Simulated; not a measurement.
## NaI (model cell, started as CsCl type): following an unstable mode

Which phase does NaI (model cell, started as CsCl type) fall into along its unstable mode, and how much energy does it gain?

Method: DFT PBEsol, scalar-relativistic, plane waves, PAW; PAW set soft_1.

The structure was built from a prototype and need not be the compound's stable phase.

### 1. Starting point

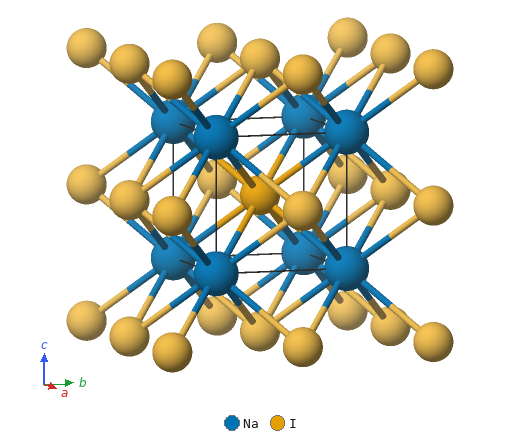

Start, viewed slightly off an axis; sodium blue, iodine orange. Some periodic images of atoms are drawn too.

### 2. The dispersion

The cell comes from relaxations at this level that are not shown. Stability and thermal properties need the whole zone. Linear response on a 4×4×4 q mesh gives force constants as far as a supercell of that size would, and the tensors from the zone-centre run are typed in so that the long-range dipole term is interpolated apart.

input.yaml reads:

```yaml
crystal:
  lattice:
    - [3.987560272, 0.0, 0.0]
    - [0.0, 3.987560272, 0.0]
    - [0.0, 0.0, 3.987560272]
  atoms:
    - { symbol: Na, position: [0.0, 0.0, 0.0] }
    - { symbol: I, position: [0.5, 0.5, 0.5] }
kpoints:
  mp_grid: { grid: [12, 12, 12] }
hamiltonian:
  xc: pbesol
  pseudopotentials: { kind: paw, paw: { folder: soft_1 }, xc_functional: pbe }
scf:
  occupations: { method: fixed }
output:
  eigenvalues: true
phonons:
  method: dfpt
  qmesh: [4, 4, 4]
  temperatures: { t_max: 1000, t_step: 50 }
  qpath:
    path:
      - [[0.0, 0.0, 0.0], [0.0, 0.5, 0.0], [0.5, 0.5, 0.0], [0.0, 0.0, 0.0], [0.5, 0.5, 0.5], [0.0, 0.5, 0.0]]
      - [[0.5, 0.5, 0.5], [0.5, 0.5, 0.0]]
    npoints: 10
  non_analytic_term:
    high_frequency_dielectric_tensor: [[3.8371, 0.0, 0.0], [0.0, 3.8371, 0.0], [0.0, 0.0, 3.8371]]
    born_effective_charges:
      - { species: Na, tensor: [[1.3223, 0.0, 0.0], [0.0, 1.3223, 0.0], [0.0, 0.0, 1.3223]] }
      - { species: I, tensor: [[-1.3223, 0.0, 0.0], [0.0, -1.3223, 0.0], [0.0, 0.0, -1.3223]] }
    source: "zone-centre run at this cell"
```

On the command line:

```bash
> dft run input.yaml --threads 4 --pin off --max-ram 10240MiB --backend cpu --events-out ev --progress --plain --runs-dir out
```

Numbers of over 12 decimals in the logs are rounded to 6 here.

Log:

```text
Engine: dft, x86_64-unknown-linux-gnu
Pseudopotentials: kind: paw
Pseudopotential: Na, paw, valence charge 9, recommended cutoff 420 eV (normal), soft_1/Na.paw
Pseudopotential: I, paw, valence charge 17, recommended cutoff 420 eV (normal), soft_1/I.paw
Functional definition: PBEsol
  exchange = pbesol_x
  correlation = pbesol_c
Crystal: 2 atoms, lattice volume = 63.405 Å³
Basis set: ecut = 420 eV, 1237 PW (Γ), exchange–correlation on 54×54×54 points (8 copies of the dense FFT grid, shifted against one another)
Bands: 17, of which v1, the nominal top of the filled ones, is band 13 counted from 1 (12 counted from 0)
Symmetry: 48 space group operations
k-points: 84 of 1728
Non-local potential: Na, projectors of the file, l = 0: 3, l = 1: 2, l = 2: 1
Non-local potential: I, projectors of the file, l = 0: 2, l = 1: 2, l = 2: 2, l = 3: 1
PAW form: soft (Blöchl's): semilocal exchange-correlation on the pseudo side does not see the compensation charge
PAW frozen core: Na, regenerated for the run's functional, and the local potential with it (the file was generated under x = pbe(κ = 0.804, μ = 0.219515), c = pbe(β = 0.066725))
PAW frozen core: I, regenerated for the run's functional, and the local potential with it (the file was generated under x = pbe(κ = 0.804, μ = 0.219515), c = pbe(β = 0.066725))
PAW one-centre angular grid: Na, 110 points (default); XC on 64 Gauss nodes
PAW one-centre angular grid: I, 590 points (default); XC on 64 Gauss nodes
Initial density: superposition of atomic densities (chi_scale 0.1, normalization cell, long waves kept (reshape's long-wave potential 0.00 eV rms))
Initial wavefunctions: pseudopotential atomic-orbital guess
Functional: x = pbesol(κ = 0.804, μ = 0.123457), c = pbesol(β = 0.046)
SCF iter   1: F=—  HF=-8911.645208 eV  |F-HF|=—  |Δ(HF+E_count)|=         —  Δρ=6.16e-2  dr2=2.36e0  ethr=3.10e-3  ⟨swp⟩=5.0  Hψ=6686  notcnv=0  defer=139
preconditioner: auto → Resta (q_TF=auto, 2.352 Å⁻¹)  ε∞=2.9  [insulator: Δε(μ)=0.848 eV  Ē_g=9.528 eV  n_scr=18 (ndim 8)  ℏωp=13.2 eV  f_vac=0.000  ε∞_Penn≈2.9]
SCF iter   2: F=—  HF=-8910.651625 eV  |F-HF|=—  |Δ(HF+E_count)|=   9.94e-1  Δρ=2.04e-2  dr2=3.60e-1  ethr=3.10e-3  ⟨swp⟩=3.0  Hψ=3702  notcnv=0  defer=135
SCF iter   3: F=—  HF=-8910.510460 eV  |F-HF|=—  |Δ(HF+E_count)|=   1.41e-1  Δρ=5.71e-3  dr2=2.67e-2  ethr=1.38e-3  ⟨swp⟩=3.0  Hψ=2406  notcnv=0  defer=149
SCF iter   4: F=—  HF=-8910.505893 eV  |F-HF|=—  |Δ(HF+E_count)|=   4.57e-3  Δρ=1.22e-3  dr2=1.10e-3  ethr=1.03e-4  ⟨swp⟩=3.9  Hψ=2842  notcnv=0  defer=155
SCF iter   5: F=—  HF=-8910.506146 eV  |F-HF|=—  |Δ(HF+E_count)|=   2.53e-4  Δρ=1.86e-4  dr2=1.54e-5  ethr=4.23e-6  ⟨swp⟩=2.0  Hψ=1951  notcnv=0  defer=157
SCF iter   6: F=—  HF=-8910.506174 eV  |F-HF|=—  |Δ(HF+E_count)|=   2.78e-5  Δρ=5.27e-5  dr2=1.44e-6  ethr=5.94e-8  ⟨swp⟩=2.0  Hψ=2520  notcnv=0  defer=157
SCF iter   7: F=—  HF=-8910.506175 eV  |F-HF|=—  |Δ(HF+E_count)|=   1.11e-6  Δρ=1.05e-5  dr2=9.47e-8  ethr=5.55e-9  ⟨swp⟩=2.0  Hψ=2520  notcnv=0  defer=139
SCF iter   8: F=—  HF=-8910.506175 eV  |F-HF|=—  |Δ(HF+E_count)|=   1.20e-7  Δρ=2.46e-6  dr2=6.73e-9  ethr=3.64e-10  ⟨swp⟩=3.0  Hψ=2184  notcnv=0  defer=139
SCF iter   9: F=—  HF=-8910.506175 eV  |F-HF|=—  |Δ(HF+E_count)|=   3.39e-9  Δρ=4.03e-7  dr2=9.90e-11  ethr=2.59e-11  ⟨swp⟩=2.0  Hψ=2029  notcnv=0  defer=139
SCF iter  10: F=-8910.506175 eV  HF=-8910.506175 eV  |F-HF|=1.82e-12  |Δ(HF+E_count)|=  1.38e-10  Δρ=5.77e-8  dr2=1.23e-12  ethr=1.00e-12  ⟨swp⟩=12.0  Hψ=9570  notcnv=0
SCF 1 converged in 10 iterations: F = -8910.506175 eV  dr2 = 1.23e-12
  greatest PAW one-centre occupation: 0.999 electrons in one spin orbital (limit 2), on the Na atom at site 0 (counted from 0), in its partial waves of l = 0
NSCF: frozen V_eff on 84 k-points
NSCF: frozen V_eff on 196 k-points
DFPT response loops at q = (0, 0, 0) (fractional): preconditioner auto → none (the input reference at scf.mixing.eps_inf says where Resta's filter doesn't serve); β = 0.50; Broyden in place of MSR1
NSCF: frozen V_eff on 1176 k-points
DFPT response loops at q = (0, 0, 0.25) (fractional): preconditioner auto → Resta (q_TF=auto, 2.352 Å⁻¹)  ε∞=5.1 (no band partly filled); β = 1.00, the filter's whole step (`scf.mixing.beta` (0.50) is not read by the response loops at its default; to damp them type it under 1.00, their step now; it binds the ground state too); Broyden in place of MSR1
NSCF: frozen V_eff on 686 k-points
DFPT response loops at q = (0, 0, -0.5) (fractional): mixed as the last ones told, above
NSCF: frozen V_eff on 2016 k-points
DFPT response loops at q = (0, 0.25, 0.25) (fractional): mixed as the last ones told, above
NSCF: frozen V_eff on 1176 k-points
DFPT response loops at q = (0, 0.25, -0.5) (fractional): mixed as the last ones told, above
NSCF: frozen V_eff on 686 k-points
DFPT response loops at q = (0, -0.5, -0.5) (fractional): mixed as the last ones told, above
NSCF: frozen V_eff on 1872 k-points
DFPT response loops at q = (0.25, 0.25, 0.25) (fractional): mixed as the last ones told, above
NSCF: frozen V_eff on 2016 k-points
DFPT response loops at q = (0.25, 0.25, -0.5) (fractional): mixed as the last ones told, above
NSCF: frozen V_eff on 1176 k-points
DFPT response loops at q = (0.25, -0.5, -0.5) (fractional): mixed as the last ones told, above
NSCF: frozen V_eff on 392 k-points
DFPT response loops at q = (-0.5, -0.5, -0.5) (fractional): preconditioner auto → none (the input reference at scf.mixing.eps_inf says where Resta's filter doesn't serve); β = 0.50; Broyden in place of MSR1
SCF converged after 10 iterations
Free energy (F): -8910.506175 eV
Harris-Foulkes:  -8910.506175 eV  (|F-HF|=1.82e-12)
Internal energy: -8910.506175 eV  (E = F + TS)
E sigma→0 (E₀):  -8910.506175 eV
Fermi energy:    4.584637 eV
--- Per-component energies (eV) ---
  E_band       = -595.533738
  E_kinetic    = 273.127190
  E_local      = -3541.901752  (includes V_loc(G=0)·N_el)
  E_nonlocal   = 396.969265
  E_hartree    = 1431.393258
  E_xc         = -143.888602
  E_vxc        = -158.385616  (∫ρ·V_xc dr)
  E_paw        = -4988.108080  (= ΣΔE_a)
  E_vpaw       = -428.126908  (= ΣTr[D̂ρ^β])
  E_aug_tail   = -0.002457  (compensation charges beyond the density's cutoff)
  E_ewald      = -2338.561825
  E_core_change = 0.466830  (= ΣΔE_core)
  E_smearing   = -0.000000  (= −TS)
  E_closure    = -0.000000  (closes the sum)
  Σ components = -8910.506175   (vs F -8910.506175, Δ=0.00e0)
--- Band table (eV; the first three rows and the last of 84) ---
  k-point 0: bands = [... 9 lower, -7.4416, 3.8779, 3.8779, 3.8779, 6.8517, 9.9997, 9.9997, 15.9532]
  k-point 1: bands = [... 9 lower, -7.4192, 3.5597, 3.8995, 3.8995, 7.0924, 10.0584, 10.2430, 15.3618]
  k-point 2: bands = [... 9 lower, -7.3567, 2.8826, 3.9599, 3.9599, 7.5657, 10.2334, 10.8848, 14.4774]
  k-point 83: bands = [... 9 lower, -6.4556, 2.3188, 2.3188, 2.3188, 8.6025, 8.6025, 8.6025, 11.2872]
--- Phonons (Γ-DFPT): 2 representative perturbations + reference (Σ response iterations 6) ---
  ASR residual: 9.678e-5 → 0.000e0 eV/Å²; symmetrization residual: 1.166e-6 eV/Å²
  ASR residual per site (eV/Å²): 8.65e-5 9.68e-5
  Γ frequencies (cm⁻¹): 0.00 0.00 0.00 53.18 53.18 53.18
--- Phonons (arbitrary-q DFPT): 10 irreducible q on the 4×4×4 mesh ---
  q = [0.0000, 0.0000, 0.0000] (star 1, of the zone-centre solve; hermiticity 1.15e-5, symmetrization 6.08e-10): -0.00 -0.00 0.00 53.18 53.18 53.18
  q = [0.0000, 0.0000, 0.2500] (star 6, 4 solved perturbations in 1848 linear systems a pass and spin channel, the states on 588 of 1728 k-point pairs; hermiticity 2.53e-6, symmetrization 1.51e-11): -18.70 -18.70 51.76 51.76 64.96 155.74
  q = [0.0000, 0.0000, -0.5000] (star 3, 4 solved perturbations in 1078 linear systems a pass and spin channel, the states on 343 of 1728 k-point pairs; hermiticity 3.23e-13, symmetrization 1.07e-11): -31.76 -31.76 52.53 52.53 87.44 165.77
  q = [0.0000, 0.2500, 0.2500] (star 12, 4 solved perturbations in 3108 linear systems a pass and spin channel, the states on 1008 of 1728 k-point pairs; hermiticity 3.79e-6, symmetrization 1.88e-12): -30.62 49.23 60.09 61.88 72.61 123.43
  q = [0.0000, 0.2500, -0.5000] (star 12, 6 solved perturbations on 588 of 1728 k-point pairs; hermiticity 4.09e-6, symmetrization 3.07e-13): -41.34 47.45 55.69 71.38 84.06 120.77
  q = [0.0000, -0.5000, -0.5000] (star 3, 4 solved perturbations in 1078 linear systems a pass and spin channel, the states on 343 of 1728 k-point pairs; hermiticity 1.49e-6, symmetrization 4.23e-12): -50.42 41.96 77.43 77.43 87.63 87.63
  q = [0.2500, 0.2500, 0.2500] (star 8, 2 solved perturbations on 936 of 1728 k-point pairs; hermiticity 3.76e-6, symmetrization 3.07e-12): 55.78 55.78 56.31 74.25 74.25 101.49
  q = [0.2500, 0.2500, -0.5000] (star 12, 4 solved perturbations in 3108 linear systems a pass and spin channel, the states on 1008 of 1728 k-point pairs; hermiticity 4.36e-6, symmetrization 3.16e-12): 48.31 50.22 69.39 77.59 79.48 104.01
  q = [0.2500, -0.5000, -0.5000] (star 6, 4 solved perturbations in 1848 linear systems a pass and spin channel, the states on 588 of 1728 k-point pairs; hermiticity 3.44e-6, symmetrization 5.38e-12): 40.89 73.99 73.99 76.28 92.37 92.37
  q = [-0.5000, -0.5000, -0.5000] (star 1, 2 solved perturbations on 196 of 1728 k-point pairs; hermiticity 2.51e-13, symmetrization 4.16e-11): 68.50 68.50 68.50 98.76 98.76 98.76
  sum rule: each row above includes the acoustic sum rule's correction from the zone centre's row sums; it moved no ω² by more than (1.01 cm⁻¹)²
  mesh force constants: q→R imaginary residual 2.22e-19; ASR residual 9.678e-5 → 0.000e0 eV/Å²; symmetrization residual 1.110e-15 eV/Å²
  interpolated dispersion: 63 rows × 6 modes
  density of states and harmonic sums: on the 16×16×16 q-mesh, interpolated from the force constants of a 4×4×4 supercell (with the dipole–dipole term of supplied tensors)
  largest difference from the sums on the solved wave vectors: F 5.80e-2 eV, S 6.96e-5 and C_V 1.22e-5 eV/K
  zero-point energy: 0.024078 eV/cell   skipped modes (ω ≤ 0): 111, of them read as no rigid motion or as one in doubt: 108 (6.145e-1 modes/cell left out, lowest -50.42 cm⁻¹)   left out of the sums: 1.03e-1 of the cell's modes: C_V's classical limit lies that fraction below 3 k_B per atom; for a crystal, a wire or a layer, F and S can be off by more, and a phonons.interpolated_qmesh denser along its periods is the remedy for the sampling
```

Elapsed: 4.3 min, on 4 threads of AMD EPYC 7R13 (Zen 3), shared host; peak memory 2.4 GiB.

This step gave:

```
gap on the k-mesh                                       : 2.267 eV
volume per atom                                         : 31.70 Å³
sum-rule residual before enforcement                    : 9.68e-5 eV/Å²
lowest frequency on the path                            : -50.42 cm⁻¹
point group                                             : m-3m
highest frequency on the path or at a solved wavevector : 165.8 cm⁻¹
highest optical mode at the zone centre (no LO-TO term) : 53.18 cm⁻¹
lowest optical zone-centre mode                         : 53.18 cm⁻¹
lowest mode on the q mesh (acoustic modes at Γ apart)   : -50.42 cm⁻¹
```

Frequencies (cm⁻¹) solved at each irreducible wavevector; negative means imaginary. Frequencies by wavevector, by row:

| q in reciprocal lattice units | star | mode 1 | mode 2 | mode 3 | mode 4 | mode 5 | mode 6 |
| --- | --- | --- | --- | --- | --- | --- | --- |
| 0 0 0 | 1 | 0 | 0 | 0 | 53.2 | 53.2 | 53.2 |
| 0 0 0.25 | 6 | -18.7 | -18.7 | 51.8 | 51.8 | 65 | 155.7 |
| 0 0 -0.5 | 3 | -31.8 | -31.8 | 52.5 | 52.5 | 87.4 | 165.8 |
| 0 0.25 0.25 | 12 | -30.6 | 49.2 | 60.1 | 61.9 | 72.6 | 123.4 |
| 0 0.25 -0.5 | 12 | -41.3 | 47.5 | 55.7 | 71.4 | 84.1 | 120.8 |
| 0 -0.5 -0.5 | 3 | -50.4 | 42 | 77.4 | 77.4 | 87.6 | 87.6 |
| 0.25 0.25 0.25 | 8 | 55.8 | 55.8 | 56.3 | 74.2 | 74.2 | 101.5 |
| 0.25 0.25 -0.5 | 12 | 48.3 | 50.2 | 69.4 | 77.6 | 79.5 | 104 |
| 0.25 -0.5 -0.5 | 6 | 40.9 | 74 | 74 | 76.3 | 92.4 | 92.4 |
| -0.5 -0.5 -0.5 | 1 | 68.5 | 68.5 | 68.5 | 98.8 | 98.8 | 98.8 |

Interpolated from a 4×4×4 q mesh, with the LO-TO term (at Γ the limit along the path; where Γ stands inside the path, tables give the limit on arrival). The phonon branches at the labelled points (cm⁻¹):

| point | branch 1 | branch 2 | branch 3 | branch 4 | branch 5 | branch 6 |
| --- | --- | --- | --- | --- | --- | --- |
| Γ | 0 | 0 | 0 | 53 | 53 | 145 |
| X | -32 | -32 | 52 | 52 | 87 | 166 |
| M | -50 | 42 | 77 | 77 | 88 | 88 |
| Γ | 0 | 0 | 0 | 53 | 53 | 145 |
| R | 68 | 68 | 68 | 99 | 99 | 99 |
| X | -32 | -32 | 52 | 52 | 87 | 166 |
| jump to R | 68 | 68 | 68 | 99 | 99 | 99 |
| M | -50 | 42 | 77 | 77 | 88 | 88 |

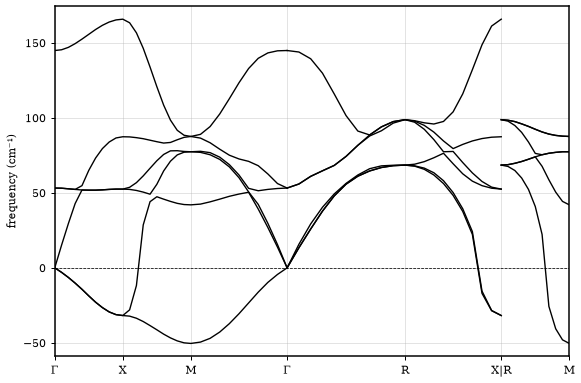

Phonon branches along the path.

Symmetry leaves 10 wavevectors to solve. The lowest mode among them, the acoustic zeros apart, lies at q = (0, -0.5, -0.5) and is imaginary, 50.4i cm⁻¹, so the energy falls along it.

### 3. The mode frozen in, largest atomic shift 0 Å

The mode followed lies at q = (0, -0.5, -0.5) with frequency 50.4i cm⁻¹, the softest among the wavevectors solved. At small amplitude the distorted cell has space group no. 129 by a symmetry search on the positions. The undistorted cell that holds it gives the zero of energy on the same k mesh.

System of this step: NaI (model cell, started as CsCl type). Symmetry: Pm-3m, No. 221, cubic system. Conventional cell: a = 3.988 Å, b = 3.988 Å, c = 3.988 Å, α = 90.00°, β = 90.00°, γ = 90.00°. Na has 8 I at 3.45 Å nearest. Nearest to I lie 8 Na at 3.45 Å. Farther neighbours and most contacts between anions are not listed.

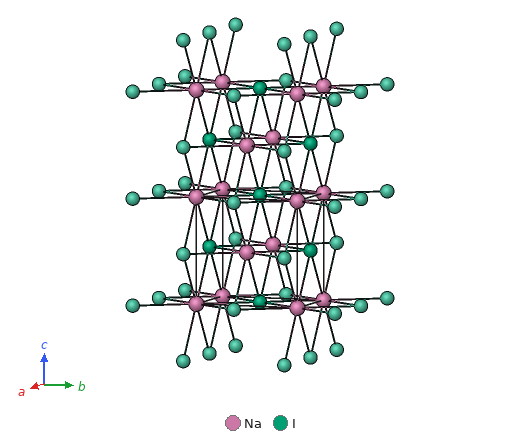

The cell of this step (sodium pink, iodine teal). 1×1×2 cells are drawn. Some periodic images of atoms are drawn too.

input.yaml reads:

```yaml
crystal:
  lattice:
    - [-3.987560272, 0.0, 0.0]
    - [0.0, -3.987560272, -3.987560272]
    - [0.0, -3.987560272, 3.987560272]
  atoms:
    - { symbol: Na, position: [0.0, 0.5, 0.5] }
    - { symbol: Na, position: [0.0, 0.0, 0.0] }
    - { symbol: I, position: [0.5, 0.0, 0.5] }
    - { symbol: I, position: [0.5, 0.5, 0.0] }
kpoints:
  mp_grid: { grid: [6, 6, 6] }
hamiltonian:
  xc: pbesol
  pseudopotentials: { kind: paw, paw: { folder: soft_1 }, xc_functional: pbe }
scf:
  occupations: { method: gaussian, width: 0.02 }
output:
  forces: true
  stress: true
  eigenvalues: true
```

Log:

```text
[...]
Crystal: 4 atoms, lattice volume = 126.809 Å³
Basis set: ecut = 420 eV, 2465 PW (Γ), exchange–correlation on 54×80×80 points (8 copies of the dense FFT grid, shifted against one another)
Bands: 32, of which v1, the nominal top of the filled ones, is band 26 counted from 1 (25 counted from 0)
Symmetry: 32 space group operations
[...]
k-points: 40 of 216
[...]
k-point 0: bands = [... 22 lower, 3.8786, 3.8786, 3.8786, 4.5854, 6.8519, 7.2458, 9.9999, 10.0000, ... 1 higher]
  k-point 1: bands = [... 22 lower, 3.5129, 3.6643, 3.9218, 4.5335, 7.3282, 7.5944, 10.2095, 10.3813, ... 1 higher]
  k-point 2: bands = [... 22 lower, 2.8549, 3.1694, 4.0427, 4.3954, 8.2499, 8.5124, 10.3325, 10.6845, ... 1 higher]
  k-point 39: bands = [... 22 lower, 1.7938, 1.7938, 4.5853, 4.5853, 7.2459, 7.2459, 11.5454, 11.5454, ... 1 higher]
[key lines of the parts left out:]
SCF converged after 8 iterations
Free energy (F): -17821.010951 eV
Fermi energy:    5.718753 eV
P = ⅓ Tr σ = 0.0055 GPa (0.055 kbar)
```

Run time: 2 s. Hardware: 4 threads; peak memory 0.49 GiB.

Numbers from this step:

```
pressure                         : 0.005524 GPa
energy from the undistorted cell : 0 meV/atom
```

At this level the gap is 2.27 eV on the k-mesh of the self-consistent run, which can miss the band edges.

### 4. The mode frozen in, largest atomic shift 0.6 Å

The atoms are moved along the unstable eigenvector, the largest shift by 0.6 Å, with the cell fixed.

input.yaml, as its differences from that of step 3:

```diff
@@ -8,4 +8,4 @@
     - { symbol: Na, position: [0.0, 0.0, 0.0] }
-    - { symbol: I, position: [0.5, 0.0, 0.5] }
-    - { symbol: I, position: [0.5, 0.5, 0.0] }
+    - { symbol: I, position: [0.6504679451, 0.0, 0.5] }
+    - { symbol: I, position: [0.3495320549, 0.5, 0.0] }
 kpoints:
```

Log:

```text
[...]
Crystal: 4 atoms, lattice volume = 126.809 Å³
Basis set: ecut = 420 eV, 2465 PW (Γ), exchange–correlation on 54×80×80 points (8 copies of the dense FFT grid, shifted against one another)
Bands: 32, of which v1, the nominal top of the filled ones, is band 26 counted from 1 (25 counted from 0)
Symmetry: 16 space group operations
[...]
k-points: 40 of 216
[...]
k-point 0: bands = [... 22 lower, 3.5154, 3.5154, 4.0189, 4.2592, 6.9853, 7.3242, 9.9817, 10.2565, ... 1 higher]
  k-point 1: bands = [... 22 lower, 3.1949, 3.3485, 4.0478, 4.2543, 7.4858, 7.6600, 10.2439, 10.2601, ... 1 higher]
  k-point 2: bands = [... 22 lower, 2.6086, 2.9476, 4.1110, 4.2312, 8.5358, 8.5443, 10.1845, 10.7029, ... 1 higher]
  k-point 39: bands = [... 22 lower, 2.0428, 2.0428, 3.3382, 3.3382, 8.7924, 8.7924, 11.1403, 11.1403, ... 1 higher]
[key lines of the parts left out:]
SCF converged after 8 iterations
Free energy (F): -17821.176756 eV
Fermi energy:    5.622234 eV
P = ⅓ Tr σ = 0.5180 GPa (5.180 kbar)
```

Run time: 1.7 s. Hardware: 4 threads; peak memory 0.47 GiB.

This step gave:

| Quantity | Value |
| --- | --- |
| pressure | 0.5180 GPa |
| gap on the k-mesh | 2.726 eV |
| energy from the undistorted cell | -41.45 meV/atom |

The energy, extrapolated to zero smearing, is -41.45 meV/atom against the undistorted cell.

The run ends at a pressure of 0.52 GPa, with forces up to 0.018 eV/Å.

### 5. Energy along the mode, all amplitudes (two of the runs are shown above)

An imaginary frequency means negative curvature, so the energy should fall and then rise again as anharmonic terms take over.

Numbers from this step:

```yaml
depth_at_the_lowest_point_sampled: 41.45 meV/atom
largest_atomic_shift_at_that_point: 0.6 Å
```

Energy from the parent against largest atomic shift:

| largest atomic shift (Å) | energy from the parent (meV/atom) |
| --- | --- |
| 0.000 | 0 |
| 0.040 | -0.474 |
| 0.080 | -1.87 |
| 0.140 | -5.50 |
| 0.220 | -12.5 |
| 0.320 | -22.8 |
| 0.450 | -34.8 |
| 0.600 | -41.5 |

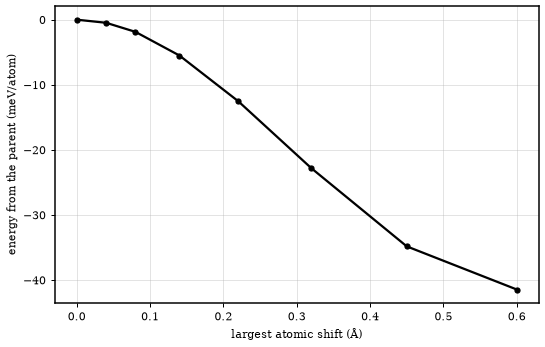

Energy from the parent against largest atomic shift.

Displacement at unit largest shift by atom:

| atom | x (Å) | y (Å) | z (Å) | size |
| --- | --- | --- | --- | --- |
| Na1 | 0.00 | 0.00 | 0.00 | 0.00 |
| Na2 | 0.00 | 0.00 | 0.00 | 0.00 |
| I3 | -1.00 | 0.00 | 0.00 | 1.00 |
| I4 | 1.00 | 0.00 | 0.00 | 1.00 |

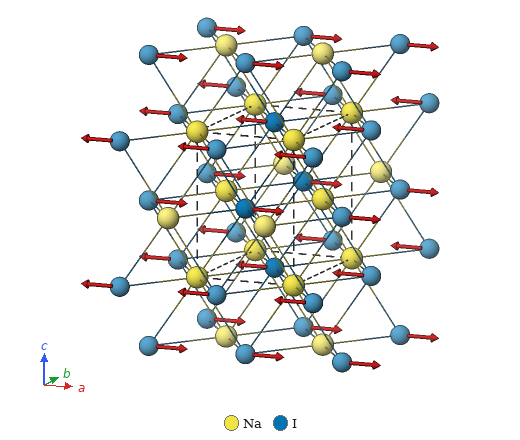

Displacement at unit largest shift as arrows, the longest 1 Å. Some periodic images of atoms are drawn too.

The lowest of the steps tried is the last one, at 0.6 Å, 41.5 meV/atom below the parent; the bottom of the well need not coincide with a step.

[end of part 1 of 3]

[Logs are printed without paths, hosts, clocks, repeated set-up lines and the standing remarks that a program may print on its own settings, such as how far it seeks lower states.]

[Hosts, paths, dates, database ids (printed as entryN), source tags and the programs' standing remarks are cut or masked in the printed files.]
